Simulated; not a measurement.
# Layer-resolved density of states of ScCl₃ bilayer

The density of states of ScCl₃ bilayer, projected onto the atoms of each layer (PBE-D3(BJ), 12 × 12 k-points in the plane). Symbols along the top name the layers, the dashed line is the valence edge. The brightest or darkest 1 % of values share one colour.

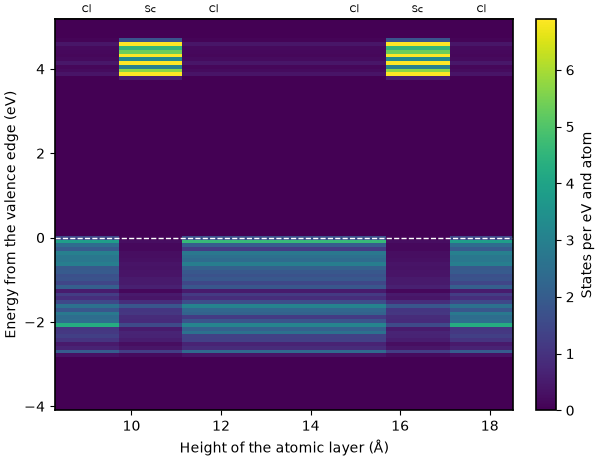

On this mesh of k-points the gap is 3.78 eV, and no layer has states in it. In the top 1 eV of the valence band the Cl layers at 9.0, 11.8, 15.0 and 17.8 Å have the most states per atom (2.36 per eV), in the lowest 1 eV of the conduction band the Sc layers at 10.4 and 16.4 Å (4.89). Only some of the empty bands were computed, so the map stops below the last of them and may lack states near its top. The sheet is a model: the run doesn't tell whether it can be made.

Measured cost: 1.8 min on 4 threads of Intel Xeon Platinum 8375C at 2.90GHz (Ice Lake), shared host (SCF, bands and DOS, PBE-D3(BJ), ScCl3, 16 atoms, k-mesh 12×12×1, cutoff 420 eV).
